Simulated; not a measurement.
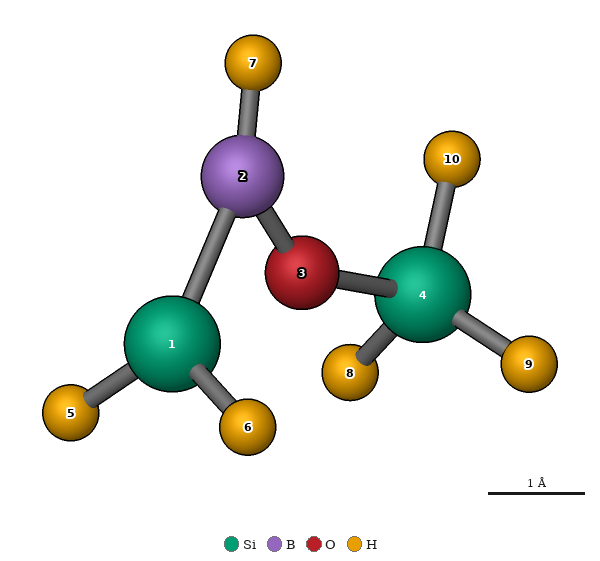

Fig. 1: The structure as given in the input (ball-and-stick view, seen at a tilt; atoms are numbered from 1 in the order of the input). Bond lengths as drawn: B–H 1.19 Å, B–O 1.40 Å, B–Si 2.00 Å, H–Si 1.50 to 1.51 Å and O–Si 1.88 Å.

Molecular dynamics of BSi2H6O (charge +1) (part 1 of 4)

BSi2H6O, charge +1, SMILES [SiH2+]BO[SiH3], computed with RKS revPBE/6-31G.

It belongs to a series of runs on one base structure; here: dynamics from the start. Figures and captions count atoms from 1; the log counts them from 0 in places.

**Input**
```yaml
crystal:
  periodic: [false, false, false]
  atoms:
    - { symbol: Si, position_ang: [-1.410534, 1.499378, 0.178273] }
    - { symbol: B, position_ang: [0.583963, 1.441404, 0.015505] }
    - { symbol: O, position_ang: [0.128144, 0.1151, -0.004735] }
    - { symbol: Si, position_ang: [0.766963, -1.643295, -0.131914] }
    - { symbol: H, position_ang: [-2.285526, 1.324452, -1.033623] }
    - { symbol: H, position_ang: [-2.085987, 1.214834, 1.492769] }
    - { symbol: H, position_ang: [1.678225, 1.90018, -0.054488] }
    - { symbol: H, position_ang: [-0.017401, -2.187246, -1.289302] }
    - { symbol: H, position_ang: [0.406991, -2.220325, 1.20569] }
    - { symbol: H, position_ang: [2.235171, -1.444502, -0.378173] }
total_charge: 1
basis:
  gaussian: { orbitals: "6-31G" }
hamiltonian:
  xc: revpbe
md:
  timestep: 0.5
  n_steps: 500
  ensemble: nvt_langevin
  temperature: 100.0
  initial_velocities: maxwell_boltzmann
  seed: 329711
  friction: 0.05
scf:
  lower_state_search: "off"
```

Hardware: 1 thread of Arm Neoverse V2, 24 GiB of memory available, shared host.

Launch command:
```bash
dft run input.yaml --threads 1 --pin off --max-ram 2048MiB --backend cpu --events-out ev --progress --plain --runs-dir out
```

**Log**
```
Engine: dft, aarch64-unknown-linux-gnu
Functional definition: revPBE
  parameter kappa = 1.245
  parameter beta = 0.06672455060314922
  exchange = pbe_x(kappa = kappa, mu = beta*pi^2/3)
  correlation = pbe_c(beta = beta)
these checks for a lower state are left out or cut short: stability, starts, cluster_reference, orbital_swaps, neighbouring_geometries, increment
720 factors; integrals over basis functions are off by at most 2.2e-4 eV
mean field evaluation 1: about -18549.2149 eV, gradient 7.9e1 eV
mean field evaluation 2: about -18431.8290 eV, gradient 1.9e2 eV
mean field evaluation 4: about -18561.4349 eV, gradient 1.1e1 eV
mean field evaluation 8: about -18561.8785 eV, gradient 4.9e-1 eV
mean field evaluation 16: about -18561.8791 eV, gradient 4.7e-6 eV
mean field -18561.87907808 eV, -682.1364744259 hartree, gradient 5.3e-6 eV, S^2 0.000000; 0 other end points of the search recorded, 0 dependent functions left out
the calculation of the forces begins
reference -18561.87912838 eV, -682.1364762745 hartree; 23, 23 occupied and 33, 33 virtual orbitals, 720 factors
md step     0: t =     0.00 fs  T =    90.0 K  F+E_penalty+E_count = -18561.87907808 eV  E_kin = 0.116334 eV  (15 SCF iters)
these checks for a lower state are left out or cut short: stability, starts, cluster_reference, orbital_swaps, neighbouring_geometries, increment
720 factors; integrals over basis functions are off by at most 2.2e-4 eV
mean field -18561.87782300 eV, -682.1364283025 hartree, gradient 1.5e-6 eV, S^2 0.000000; 0 other end points of the search recorded, 0 dependent functions left out
the calculation of the forces begins
reference -18561.87787327 eV, -682.1364301499 hartree; 23, 23 occupied and 33, 33 virtual orbitals, 720 factors
md step     1: t =     0.50 fs  T =    85.8 K  F+E_penalty+E_count = -18561.87782300 eV  E_kin = 0.110855 eV  (13 SCF iters)
[... from here on the SCF iterations and repeated set-up lines of each step are left out, up to the last step ...]
md step     2: t =     1.00 fs  T =    85.3 K  F+E_penalty+E_count = -18561.87407424 eV  E_kin = 0.110272 eV  (13 SCF iters)
md step     3: t =     1.50 fs  T =    91.6 K  F+E_penalty+E_count = -18561.86769923 eV  E_kin = 0.118381 eV  (13 SCF iters)
md step     4: t =     2.00 fs  T =    79.4 K  F+E_penalty+E_count = -18561.86026199 eV  E_kin = 0.102629 eV  (13 SCF iters)
md step     5: t =     2.50 fs  T =    72.1 K  F+E_penalty+E_count = -18561.85336089 eV  E_kin = 0.093171 eV  (13 SCF iters)
md step     6: t =     3.00 fs  T =    63.5 K  F+E_penalty+E_count = -18561.84841734 eV  E_kin = 0.082070 eV  (13 SCF iters)
md step     7: t =     3.50 fs  T =    63.0 K  F+E_penalty+E_count = -18561.84629501 eV  E_kin = 0.081498 eV  (13 SCF iters)
md step     8: t =     4.00 fs  T =    77.5 K  F+E_penalty+E_count = -18561.84563721 eV  E_kin = 0.100194 eV  (13 SCF iters)
md step     9: t =     4.50 fs  T =    78.2 K  F+E_penalty+E_count = -18561.84531700 eV  E_kin = 0.101044 eV  (13 SCF iters)
md step    10: t =     5.00 fs  T =    88.4 K  F+E_penalty+E_count = -18561.84494066 eV  E_kin = 0.114305 eV  (13 SCF iters)
md step    11: t =     5.50 fs  T =    81.5 K  F+E_penalty+E_count = -18561.84437692 eV  E_kin = 0.105310 eV  (13 SCF iters)
md step    12: t =     6.00 fs  T =    79.2 K  F+E_penalty+E_count = -18561.84315490 eV  E_kin = 0.102438 eV  (13 SCF iters)
md step    13: t =     6.50 fs  T =    70.2 K  F+E_penalty+E_count = -18561.84148510 eV  E_kin = 0.090727 eV  (13 SCF iters)
md step    14: t =     7.00 fs  T =    72.7 K  F+E_penalty+E_count = -18561.83943451 eV  E_kin = 0.093991 eV  (13 SCF iters)
md step    15: t =     7.50 fs  T =    63.5 K  F+E_penalty+E_count = -18561.83694161 eV  E_kin = 0.082093 eV  (13 SCF iters)
md step    16: t =     8.00 fs  T =    55.3 K  F+E_penalty+E_count = -18561.83397119 eV  E_kin = 0.071420 eV  (13 SCF iters)
md step    17: t =     8.50 fs  T =    58.5 K  F+E_penalty+E_count = -18561.83026980 eV  E_kin = 0.075677 eV  (13 SCF iters)
md step    18: t =     9.00 fs  T =    56.3 K  F+E_penalty+E_count = -18561.82597474 eV  E_kin = 0.072744 eV  (13 SCF iters)
md step    19: t =     9.50 fs  T =    52.9 K  F+E_penalty+E_count = -18561.82218025 eV  E_kin = 0.068418 eV  (13 SCF iters)
md step    20: t =    10.00 fs  T =    51.5 K  F+E_penalty+E_count = -18561.81915409 eV  E_kin = 0.066563 eV  (13 SCF iters)
md step    21: t =    10.50 fs  T =    56.6 K  F+E_penalty+E_count = -18561.81687755 eV  E_kin = 0.073181 eV  (13 SCF iters)
md step    22: t =    11.00 fs  T =    60.0 K  F+E_penalty+E_count = -18561.81600234 eV  E_kin = 0.077507 eV  (13 SCF iters)
md step    23: t =    11.50 fs  T =    57.9 K  F+E_penalty+E_count = -18561.81657741 eV  E_kin = 0.074851 eV  (13 SCF iters)
md step    24: t =    12.00 fs  T =    67.8 K  F+E_penalty+E_count = -18561.81835209 eV  E_kin = 0.087632 eV  (13 SCF iters)
md step    25: t =    12.50 fs  T =    60.3 K  F+E_penalty+E_count = -18561.82122027 eV  E_kin = 0.077974 eV  (14 SCF iters)
md step    26: t =    13.00 fs  T =    60.6 K  F+E_penalty+E_count = -18561.82388543 eV  E_kin = 0.078388 eV  (14 SCF iters)
md step    27: t =    13.50 fs  T =    55.9 K  F+E_penalty+E_count = -18561.82572472 eV  E_kin = 0.072267 eV  (14 SCF iters)
md step    28: t =    14.00 fs  T =    68.8 K  F+E_penalty+E_count = -18561.82693061 eV  E_kin = 0.088952 eV  (13 SCF iters)
md step    29: t =    14.50 fs  T =    53.7 K  F+E_penalty+E_count = -18561.82735288 eV  E_kin = 0.069368 eV  (13 SCF iters)
md step    30: t =    15.00 fs  T =    62.4 K  F+E_penalty+E_count = -18561.82707476 eV  E_kin = 0.080670 eV  (13 SCF iters)
md step    31: t =    15.50 fs  T =    63.0 K  F+E_penalty+E_count = -18561.82642856 eV  E_kin = 0.081464 eV  (13 SCF iters)
md step    32: t =    16.00 fs  T =    67.3 K  F+E_penalty+E_count = -18561.82583987 eV  E_kin = 0.086985 eV  (13 SCF iters)
md step    33: t =    16.50 fs  T =    68.0 K  F+E_penalty+E_count = -18561.82564412 eV  E_kin = 0.087927 eV  (13 SCF iters)
md step    34: t =    17.00 fs  T =    75.6 K  F+E_penalty+E_count = -18561.82547579 eV  E_kin = 0.097713 eV  (13 SCF iters)
md step    35: t =    17.50 fs  T =    85.2 K  F+E_penalty+E_count = -18561.82536373 eV  E_kin = 0.110067 eV  (13 SCF iters)
md step    36: t =    18.00 fs  T =    83.5 K  F+E_penalty+E_count = -18561.82554031 eV  E_kin = 0.107919 eV  (13 SCF iters)
md step    37: t =    18.50 fs  T =    84.8 K  F+E_penalty+E_count = -18561.82580289 eV  E_kin = 0.109614 eV  (13 SCF iters)
md step    38: t =    19.00 fs  T =    88.6 K  F+E_penalty+E_count = -18561.82688909 eV  E_kin = 0.114492 eV  (14 SCF iters)
md step    39: t =    19.50 fs  T =    98.9 K  F+E_penalty+E_count = -18561.82743448 eV  E_kin = 0.127799 eV  (14 SCF iters)
md step    40: t =    20.00 fs  T =    94.1 K  F+E_penalty+E_count = -18561.82518560 eV  E_kin = 0.121595 eV  (14 SCF iters)
md step    41: t =    20.50 fs  T =    89.7 K  F+E_penalty+E_count = -18561.82053503 eV  E_kin = 0.115994 eV  (14 SCF iters)
md step    42: t =    21.00 fs  T =    75.9 K  F+E_penalty+E_count = -18561.81453955 eV  E_kin = 0.098055 eV  (14 SCF iters)
md step    43: t =    21.50 fs  T =    80.2 K  F+E_penalty+E_count = -18561.80671365 eV  E_kin = 0.103612 eV  (14 SCF iters)
md step    44: t =    22.00 fs  T =    75.5 K  F+E_penalty+E_count = -18561.79685731 eV  E_kin = 0.097572 eV  (14 SCF iters)
md step    45: t =    22.50 fs  T =    71.2 K  F+E_penalty+E_count = -18561.78724888 eV  E_kin = 0.091987 eV  (13 SCF iters)
md step    46: t =    23.00 fs  T =    77.4 K  F+E_penalty+E_count = -18561.78055983 eV  E_kin = 0.100025 eV  (13 SCF iters)
md step    47: t =    23.50 fs  T =    59.4 K  F+E_penalty+E_count = -18561.77793964 eV  E_kin = 0.076786 eV  (13 SCF iters)
md step    48: t =    24.00 fs  T =    67.9 K  F+E_penalty+E_count = -18561.77802278 eV  E_kin = 0.087730 eV  (13 SCF iters)
md step    49: t =    24.50 fs  T =    73.0 K  F+E_penalty+E_count = -18561.78096205 eV  E_kin = 0.094410 eV  (13 SCF iters)
md step    50: t =    25.00 fs  T =    67.8 K  F+E_penalty+E_count = -18561.78535734 eV  E_kin = 0.087602 eV  (13 SCF iters)
md step    51: t =    25.50 fs  T =    66.4 K  F+E_penalty+E_count = -18561.78972263 eV  E_kin = 0.085853 eV  (13 SCF iters)
md step    52: t =    26.00 fs  T =    76.3 K  F+E_penalty+E_count = -18561.79347492 eV  E_kin = 0.098669 eV  (13 SCF iters)
md step    53: t =    26.50 fs  T =    82.8 K  F+E_penalty+E_count = -18561.79494509 eV  E_kin = 0.107060 eV  (13 SCF iters)
md step    54: t =    27.00 fs  T =    92.7 K  F+E_penalty+E_count = -18561.79330229 eV  E_kin = 0.119791 eV  (13 SCF iters)
md step    55: t =    27.50 fs  T =    85.3 K  F+E_penalty+E_count = -18561.78819414 eV  E_kin = 0.110315 eV  (14 SCF iters)
md step    56: t =    28.00 fs  T =    76.2 K  F+E_penalty+E_count = -18561.77970702 eV  E_kin = 0.098537 eV  (13 SCF iters)
md step    57: t =    28.50 fs  T =    85.9 K  F+E_penalty+E_count = -18561.76940995 eV  E_kin = 0.111038 eV  (13 SCF iters)
md step    58: t =    29.00 fs  T =    79.1 K  F+E_penalty+E_count = -18561.75873723 eV  E_kin = 0.102248 eV  (13 SCF iters)
md step    59: t =    29.50 fs  T =    73.5 K  F+E_penalty+E_count = -18561.74977781 eV  E_kin = 0.094975 eV  (13 SCF iters)
md step    60: t =    30.00 fs  T =    74.7 K  F+E_penalty+E_count = -18561.74307567 eV  E_kin = 0.096619 eV  (13 SCF iters)
md step    61: t =    30.50 fs  T =    76.0 K  F+E_penalty+E_count = -18561.73849923 eV  E_kin = 0.098243 eV  (13 SCF iters)
md step    62: t =    31.00 fs  T =    81.4 K  F+E_penalty+E_count = -18561.73781699 eV  E_kin = 0.105202 eV  (13 SCF iters)
md step    63: t =    31.50 fs  T =    73.3 K  F+E_penalty+E_count = -18561.74149303 eV  E_kin = 0.094701 eV  (13 SCF iters)
md step    64: t =    32.00 fs  T =    76.8 K  F+E_penalty+E_count = -18561.74873464 eV  E_kin = 0.099310 eV  (13 SCF iters)
md step    65: t =    32.50 fs  T =    95.9 K  F+E_penalty+E_count = -18561.75867313 eV  E_kin = 0.123947 eV  (14 SCF iters)
md step    66: t =    33.00 fs  T =    95.1 K  F+E_penalty+E_count = -18561.76803758 eV  E_kin = 0.122897 eV  (14 SCF iters)
md step    67: t =    33.50 fs  T =   103.6 K  F+E_penalty+E_count = -18561.77525891 eV  E_kin = 0.133892 eV  (14 SCF iters)
md step    68: t =    34.00 fs  T =   118.2 K  F+E_penalty+E_count = -18561.78094931 eV  E_kin = 0.152819 eV  (14 SCF iters)
md step    69: t =    34.50 fs  T =   110.6 K  F+E_penalty+E_count = -18561.78478734 eV  E_kin = 0.142993 eV  (14 SCF iters)
md step    70: t =    35.00 fs  T =   124.7 K  F+E_penalty+E_count = -18561.78636178 eV  E_kin = 0.161188 eV  (14 SCF iters)
md step    71: t =    35.50 fs  T =   147.3 K  F+E_penalty+E_count = -18561.78488969 eV  E_kin = 0.190464 eV  (14 SCF iters)
md step    72: t =    36.00 fs  T =   141.2 K  F+E_penalty+E_count = -18561.78182134 eV  E_kin = 0.182500 eV  (14 SCF iters)
md step    73: t =    36.50 fs  T =   124.2 K  F+E_penalty+E_count = -18561.77817893 eV  E_kin = 0.160497 eV  (14 SCF iters)
md step    74: t =    37.00 fs  T =   117.3 K  F+E_penalty+E_count = -18561.77322834 eV  E_kin = 0.151670 eV  (14 SCF iters)
md step    75: t =    37.50 fs  T =   101.8 K  F+E_penalty+E_count = -18561.76836706 eV  E_kin = 0.131613 eV  (13 SCF iters)
md step    76: t =    38.00 fs  T =    87.3 K  F+E_penalty+E_count = -18561.76482975 eV  E_kin = 0.112784 eV  (13 SCF iters)
md step    77: t =    38.50 fs  T =    96.5 K  F+E_penalty+E_count = -18561.76442187 eV  E_kin = 0.124784 eV  (13 SCF iters)
md step    78: t =    39.00 fs  T =    91.2 K  F+E_penalty+E_count = -18561.76769733 eV  E_kin = 0.117869 eV  (13 SCF iters)
md step    79: t =    39.50 fs  T =    72.8 K  F+E_penalty+E_count = -18561.77156718 eV  E_kin = 0.094047 eV  (13 SCF iters)
md step    80: t =    40.00 fs  T =    78.5 K  F+E_penalty+E_count = -18561.77532397 eV  E_kin = 0.101435 eV  (13 SCF iters)
md step    81: t =    40.50 fs  T =    84.7 K  F+E_penalty+E_count = -18561.77924571 eV  E_kin = 0.109472 eV  (13 SCF iters)
md step    82: t =    41.00 fs  T =    83.7 K  F+E_penalty+E_count = -18561.78319397 eV  E_kin = 0.108203 eV  (14 SCF iters)
md step    83: t =    41.50 fs  T =    78.2 K  F+E_penalty+E_count = -18561.78729923 eV  E_kin = 0.101075 eV  (14 SCF iters)
md step    84: t =    42.00 fs  T =    89.8 K  F+E_penalty+E_count = -18561.79125402 eV  E_kin = 0.116022 eV  (14 SCF iters)
md step    85: t =    42.50 fs  T =    89.6 K  F+E_penalty+E_count = -18561.79387693 eV  E_kin = 0.115771 eV  (14 SCF iters)
md step    86: t =    43.00 fs  T =    85.4 K  F+E_penalty+E_count = -18561.79474508 eV  E_kin = 0.110355 eV  (14 SCF iters)
md step    87: t =    43.50 fs  T =    86.6 K  F+E_penalty+E_count = -18561.79341619 eV  E_kin = 0.111974 eV  (13 SCF iters)
md step    88: t =    44.00 fs  T =    80.0 K  F+E_penalty+E_count = -18561.79007676 eV  E_kin = 0.103424 eV  (13 SCF iters)
md step    89: t =    44.50 fs  T =    85.0 K  F+E_penalty+E_count = -18561.78593363 eV  E_kin = 0.109853 eV  (14 SCF iters)
md step    90: t =    45.00 fs  T =    88.9 K  F+E_penalty+E_count = -18561.78173424 eV  E_kin = 0.114953 eV  (14 SCF iters)
md step    91: t =    45.50 fs  T =   103.1 K  F+E_penalty+E_count = -18561.77730600 eV  E_kin = 0.133280 eV  (14 SCF iters)
md step    92: t =    46.00 fs  T =   101.7 K  F+E_penalty+E_count = -18561.77307464 eV  E_kin = 0.131506 eV  (14 SCF iters)
md step    93: t =    46.50 fs  T =   103.6 K  F+E_penalty+E_count = -18561.77029008 eV  E_kin = 0.133967 eV  (14 SCF iters)
md step    94: t =    47.00 fs  T =    98.1 K  F+E_penalty+E_count = -18561.76919486 eV  E_kin = 0.126819 eV  (14 SCF iters)
md step    95: t =    47.50 fs  T =    87.6 K  F+E_penalty+E_count = -18561.76917494 eV  E_kin = 0.113187 eV  (13 SCF iters)
md step    96: t =    48.00 fs  T =   101.3 K  F+E_penalty+E_count = -18561.77031183 eV  E_kin = 0.130947 eV  (14 SCF iters)
md step    97: t =    48.50 fs  T =   104.0 K  F+E_penalty+E_count = -18561.77242343 eV  E_kin = 0.134404 eV  (14 SCF iters)
md step    98: t =    49.00 fs  T =   115.2 K  F+E_penalty+E_count = -18561.77509194 eV  E_kin = 0.148896 eV  (14 SCF iters)
md step    99: t =    49.50 fs  T =   100.1 K  F+E_penalty+E_count = -18561.77774610 eV  E_kin = 0.129451 eV  (14 SCF iters)
md step   100: t =    50.00 fs  T =    93.0 K  F+E_penalty+E_count = -18561.77997814 eV  E_kin = 0.120204 eV  (14 SCF iters)
md step   101: t =    50.50 fs  T =    87.3 K  F+E_penalty+E_count = -18561.78140743 eV  E_kin = 0.112840 eV  (14 SCF iters)
md step   102: t =    51.00 fs  T =    75.2 K  F+E_penalty+E_count = -18561.78109452 eV  E_kin = 0.097264 eV  (13 SCF iters)
md step   103: t =    51.50 fs  T =    66.5 K  F+E_penalty+E_count = -18561.77925910 eV  E_kin = 0.085993 eV  (13 SCF iters)
md step   104: t =    52.00 fs  T =    59.4 K  F+E_penalty+E_count = -18561.77699513 eV  E_kin = 0.076818 eV  (13 SCF iters)
md step   105: t =    52.50 fs  T =    58.6 K  F+E_penalty+E_count = -18561.77522001 eV  E_kin = 0.075737 eV  (13 SCF iters)
md step   106: t =    53.00 fs  T =    51.1 K  F+E_penalty+E_count = -18561.77424119 eV  E_kin = 0.066023 eV  (13 SCF iters)
md step   107: t =    53.50 fs  T =    61.6 K  F+E_penalty+E_count = -18561.77424230 eV  E_kin = 0.079630 eV  (13 SCF iters)
md step   108: t =    54.00 fs  T =    51.9 K  F+E_penalty+E_count = -18561.77587615 eV  E_kin = 0.067118 eV  (13 SCF iters)
md step   109: t =    54.50 fs  T =    52.5 K  F+E_penalty+E_count = -18561.77950692 eV  E_kin = 0.067813 eV  (13 SCF iters)
md step   110: t =    55.00 fs  T =    60.4 K  F+E_penalty+E_count = -18561.78406977 eV  E_kin = 0.078057 eV  (13 SCF iters)
md step   111: t =    55.50 fs  T =    50.8 K  F+E_penalty+E_count = -18561.78738675 eV  E_kin = 0.065676 eV  (13 SCF iters)
md step   112: t =    56.00 fs  T =    54.0 K  F+E_penalty+E_count = -18561.78979026 eV  E_kin = 0.069833 eV  (13 SCF iters)
md step   113: t =    56.50 fs  T =    53.0 K  F+E_penalty+E_count = -18561.79245908 eV  E_kin = 0.068513 eV  (13 SCF iters)
md step   114: t =    57.00 fs  T =    58.8 K  F+E_penalty+E_count = -18561.79507406 eV  E_kin = 0.075957 eV  (13 SCF iters)
md step   115: t =    57.50 fs  T =    58.0 K  F+E_penalty+E_count = -18561.79797092 eV  E_kin = 0.074921 eV  (13 SCF iters)
md step   116: t =    58.00 fs  T =    69.6 K  F+E_penalty+E_count = -18561.80093901 eV  E_kin = 0.090019 eV  (13 SCF iters)
md step   117: t =    58.50 fs  T =    79.6 K  F+E_penalty+E_count = -18561.80276119 eV  E_kin = 0.102943 eV  (13 SCF iters)
md step   118: t =    59.00 fs  T =    87.8 K  F+E_penalty+E_count = -18561.80465158 eV  E_kin = 0.113474 eV  (13 SCF iters)
md step   119: t =    59.50 fs  T =    93.4 K  F+E_penalty+E_count = -18561.80832685 eV  E_kin = 0.120711 eV  (13 SCF iters)
md step   120: t =    60.00 fs  T =    94.2 K  F+E_penalty+E_count = -18561.81362621 eV  E_kin = 0.121810 eV  (13 SCF iters)
md step   121: t =    60.50 fs  T =    92.6 K  F+E_penalty+E_count = -18561.81859329 eV  E_kin = 0.119671 eV  (13 SCF iters)
md step   122: t =    61.00 fs  T =   102.5 K  F+E_penalty+E_count = -18561.82290061 eV  E_kin = 0.132491 eV  (13 SCF iters)
md step   123: t =    61.50 fs  T =   120.9 K  F+E_penalty+E_count = -18561.82641068 eV  E_kin = 0.156318 eV  (13 SCF iters)
md step   124: t =    62.00 fs  T =   124.6 K  F+E_penalty+E_count = -18561.82853231 eV  E_kin = 0.160994 eV  (13 SCF iters)
md step   125: t =    62.50 fs  T =   124.3 K  F+E_penalty+E_count = -18561.82958410 eV  E_kin = 0.160728 eV  (14 SCF iters)
md step   126: t =    63.00 fs  T =   130.0 K  F+E_penalty+E_count = -18561.82954835 eV  E_kin = 0.167979 eV  (14 SCF iters)
md step   127: t =    63.50 fs  T =   135.7 K  F+E_penalty+E_count = -18561.82843898 eV  E_kin = 0.175372 eV  (14 SCF iters)
md step   128: t =    64.00 fs  T =   135.4 K  F+E_penalty+E_count = -18561.82679295 eV  E_kin = 0.174991 eV  (14 SCF iters)
md step   129: t =    64.50 fs  T =   142.9 K  F+E_penalty+E_count = -18561.82419486 eV  E_kin = 0.184665 eV  (14 SCF iters)
md step   130: t =    65.00 fs  T =   149.8 K  F+E_penalty+E_count = -18561.82018785 eV  E_kin = 0.193589 eV  (14 SCF iters)
md step   131: t =    65.50 fs  T =   153.0 K  F+E_penalty+E_count = -18561.81411262 eV  E_kin = 0.197769 eV  (14 SCF iters)
md step   132: t =    66.00 fs  T =   144.2 K  F+E_penalty+E_count = -18561.80551497 eV  E_kin = 0.186456 eV  (13 SCF iters)
md step   133: t =    66.50 fs  T =   125.2 K  F+E_penalty+E_count = -18561.79560114 eV  E_kin = 0.161810 eV  (13 SCF iters)
md step   134: t =    67.00 fs  T =   116.9 K  F+E_penalty+E_count = -18561.78490290 eV  E_kin = 0.151056 eV  (13 SCF iters)
md step   135: t =    67.50 fs  T =   106.7 K  F+E_penalty+E_count = -18561.77390183 eV  E_kin = 0.137968 eV  (13 SCF iters)
md step   136: t =    68.00 fs  T =    77.8 K  F+E_penalty+E_count = -18561.76519383 eV  E_kin = 0.100612 eV  (13 SCF iters)
md step   137: t =    68.50 fs  T =    73.3 K  F+E_penalty+E_count = -18561.75976676 eV  E_kin = 0.094790 eV  (13 SCF iters)
md step   138: t =    69.00 fs  T =    74.0 K  F+E_penalty+E_count = -18561.75776630 eV  E_kin = 0.095646 eV  (13 SCF iters)
md step   139: t =    69.50 fs  T =    76.8 K  F+E_penalty+E_count = -18561.75920203 eV  E_kin = 0.099279 eV  (13 SCF iters)
md step   140: t =    70.00 fs  T =    83.3 K  F+E_penalty+E_count = -18561.76238188 eV  E_kin = 0.107689 eV  (13 SCF iters)
md step   141: t =    70.50 fs  T =    79.9 K  F+E_penalty+E_count = -18561.76552404 eV  E_kin = 0.103281 eV  (13 SCF iters)
md step   142: t =    71.00 fs  T =    72.7 K  F+E_penalty+E_count = -18561.76757386 eV  E_kin = 0.093913 eV  (13 SCF iters)
md step   143: t =    71.50 fs  T =    79.0 K  F+E_penalty+E_count = -18561.76894605 eV  E_kin = 0.102093 eV  (13 SCF iters)
md step   144: t =    72.00 fs  T =    87.4 K  F+E_penalty+E_count = -18561.76992497 eV  E_kin = 0.113032 eV  (13 SCF iters)
md step   145: t =    72.50 fs  T =    94.1 K  F+E_penalty+E_count = -18561.76983074 eV  E_kin = 0.121640 eV  (14 SCF iters)
```

Cost: the revPBE/6-31G dynamics run behind this (10 atoms in its input) needed 12 min (wall time) on one thread of Arm Neoverse V2. The machine was shared with other jobs. The program was a development build.
